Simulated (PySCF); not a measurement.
**C4H10NOSi2 (SMILES C#C[Si](NC)[SiH2]OC) (doublet): density, localisation and related maps**

```csv
atom,x (Å),y (Å),z (Å)
C,-0.6661,3.5333,-0.3981
C,-0.7435,2.3556,-0.1486
Si,-0.7228,0.6072,0.4683
N,-2.2847,0.0678,-0.0603
C,-2.8219,-1.2374,0.2100
Si,0.8533,-0.8421,-0.2977
O,2.1021,0.0018,0.3201
C,3.4414,-0.3467,0.2508
H,-0.6230,4.5516,-0.6622
H,-3.0089,0.7538,-0.2038
H,-3.4597,-1.5640,-0.6157
H,-3.4170,-1.2631,1.1307
H,-2.0029,-1.9471,0.3118
H,1.1475,-1.1874,-1.7056
H,0.7800,-2.1705,0.3515
H,3.7797,-0.3983,-0.7879
H,4.0223,0.4116,0.7771
H,3.6155,-1.3199,0.7187
```

Geometry: GFN2-xTB.

The calculation used PySCF 2.14.0, density-fitted response routines, UKS B3LYP, pcH-1 on C H N O Si, non-relativistic, mean-field spin-orbit, GIAO.

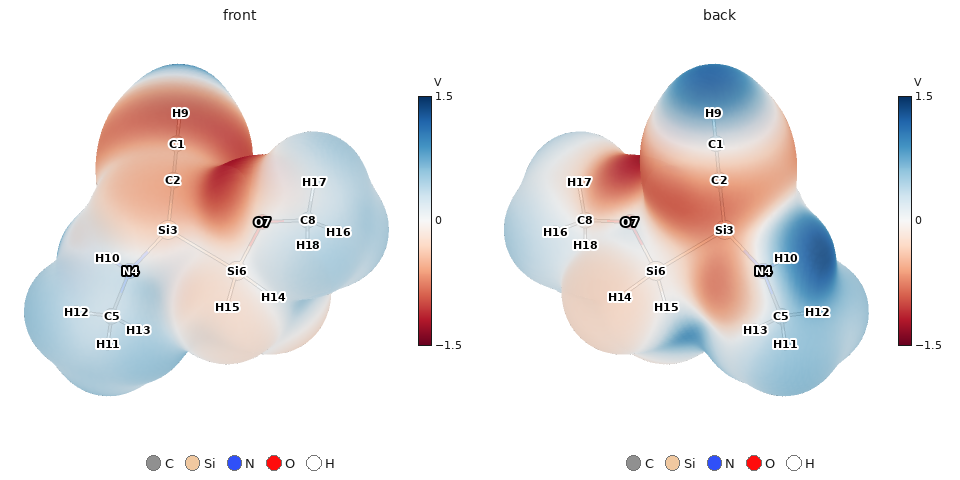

Figure 1. The molecular electrostatic potential painted on the density surface at 0.001 e/bohr³, seen from the front and from behind; the colour scale runs from red (negative) to blue (positive).

Where is the surface potential most negative and most positive?

The most negative region (about −1.2 V) lies over O7, the most positive (about +1.3 V) over H10. O7 is a likely acceptor of a hydrogen bond.

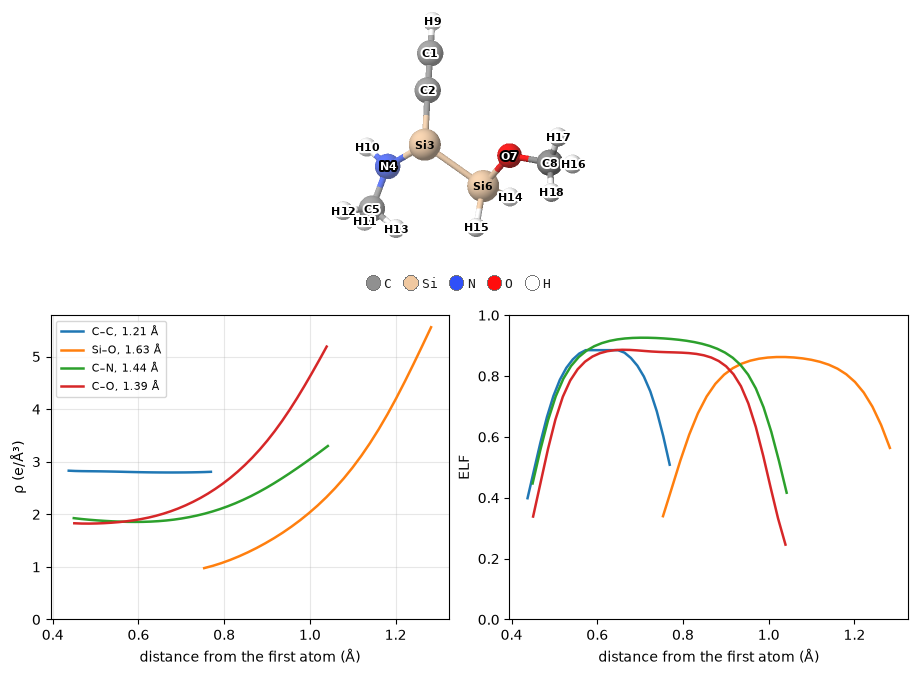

Figure 2. Total electron density and ELF along straight lines between neighbouring atoms. The curves leave out the atomic cores. The structure is drawn too.

What kind of bonding do the profiles show?

C–C (1.21 Å): ρ is about 2.8 e/Å³ halfway; the ELF peaks at about 0.90 between the atoms; a short, multiple covalent bond.
Si–O (1.63 Å): ρ at the midpoint is about 1.1 e/Å³; the ELF peaks at about 0.85 between the atoms; a shared but strongly polarised pair.
C–N (1.44 Å): the density is about 1.9 e/Å³ at the midpoint; the ELF peaks at about 0.95 between the atoms, as expected for localised, covalent bonding.
C–O (1.39 Å): the density is about 2.1 e/Å³ at the midpoint, with its minimum of 1.8 e/Å³ about 0.5 Å from C; the ELF peaks at about 0.90 between the atoms; a polar covalent bond.

Timing: the PySCF run behind this (18 atoms in its input) took 2.1 min on one thread of Arm Neoverse V2, with a peak memory of 1.1 GiB. The host was shared, so the time is rough.
